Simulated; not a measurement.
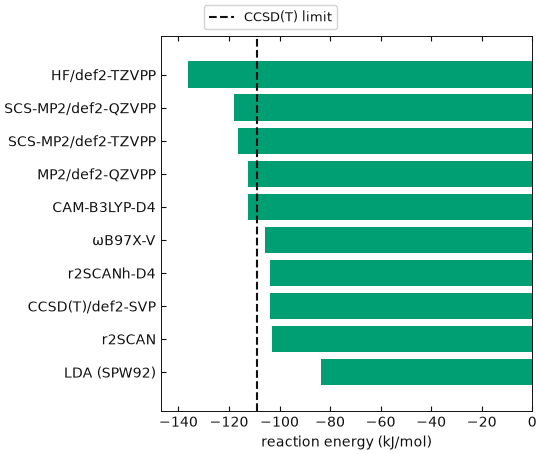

Electronic reaction energy of CH₇BSi₂ ([SiH3]B1C[SiH2]1) + CH₄ClO₂Sc (C[O][Sc]([OH])[Cl]) → CH₆ClO₂ScSi (C[O][Sc]([Cl])[O][SiH3]) + CH₅BSi (B1C[SiH2]1) (SMILES in brackets) at several levels (functionals in def2-TZVPP unless a basis is named), isolated molecules at PBE0-D4 triple-zeta geometries, minima by their frequencies, no zero-point or thermal terms. The line is frozen-core CCSD(T) at the basis limit (MP2 extrapolated from triple and quadruple zeta, plus CCSD(T) less MP2 in a smaller set). No dispersion term is added to r2SCAN. The distance of SCS-MP2/def2-QZVPP, SCS-MP2/def2-TZVPP, MP2/def2-QZVPP and CCSD(T)/def2-SVP to the limit includes basis error.

**What do zero-point energy and temperature add?**

Zero-point change −0.3 kJ/mol; at 298.15 K and 1 bar the CCSD(T) limit plus thermal terms gives an enthalpy of reaction of −109.9 and a free energy of −112.5 kJ/mol (harmonic PBE0-D4 modes, ideal gas).

**What range do the values span, the line included?**

From −136.2 kJ/mol (HF/def2-TZVPP) to −83.6 kJ/mol (LDA (SPW92)).

Note: no scalar relativity up to krypton; outer-core shells are correlated without core-valence functions, which makes the correlated values less sure; one conformer of each flexible molecule.
